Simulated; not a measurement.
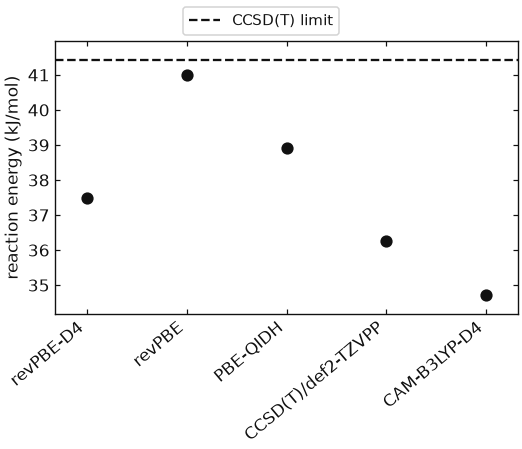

Electronic reaction energy of CH₄BFO (OBCF) + AlH₃O₂ ([OH][AlH][OH]) → CH₄AlFO₂ ([OH][AlH][O]CF) + BH₃O (BO) (SMILES in brackets) at several levels (functionals in def2-TZVPP unless a basis is named), isolated molecules at PBE0-D4 triple-zeta geometries, minima by their frequencies, no zero-point or thermal terms. The line is frozen-core CCSD(T) at the basis limit (MP2 extrapolated from triple and quadruple zeta, plus CCSD(T) less MP2 in a smaller set). PBE-QIDH holds a correlation term that converges slowly with the basis, so part of the distance to the limit is basis error. No dispersion term is added to revPBE and PBE-QIDH. The distance of CCSD(T)/def2-TZVPP to the limit includes basis error. The limit lies 5.2 kJ/mol from CCSD(T)/def2-TZVPP, so the line itself is uncertain by a part of that.

What do zero-point energy and temperature add?

Answer. Zero-point change 0.7 kJ/mol; at 298.15 K and 1 bar the CCSD(T) limit plus thermal terms gives an enthalpy of reaction of 42.3 and a free energy of 41.0 kJ/mol (harmonic PBE0-D4 modes, ideal gas).

Give the values.

Answer.
```
             level  kJ/mol  less CCSD(T) limit
         revPBE-D4    37.5                −3.9
            revPBE    41.0                −0.4
          PBE-QIDH    38.9                −2.5
CCSD(T)/def2-TZVPP    36.3                −5.2
      CAM-B3LYP-D4    34.7                −6.7
     CCSD(T) limit    41.4                 0.0
```

Known limits of this run: one conformer of each flexible molecule.
